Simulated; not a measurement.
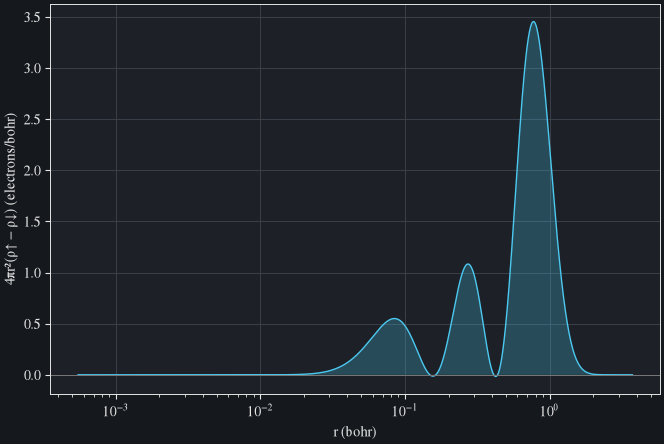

U¹⁶⁺ (Z = 92, 76 electrons) in the configuration [Xe] 4f14 5d8 (high spin). Computed with the in-house radial solver: scalar-relativistic Kohn-Sham, exchange-only LDA, spin-polarised, spherical densities, point nucleus.

The plot shows the radial spin density.

Describe it and give its main numbers.

Answer. The curve integrates to 2 unpaired electrons, held by 5d (+2). Its largest value, 3.45 electrons/bohr, lies near r = 0.78 bohr. Regions of the opposite sign are negligible.

Cost: the run behind this took 0.49 s of wall time on one thread (processor not recorded).
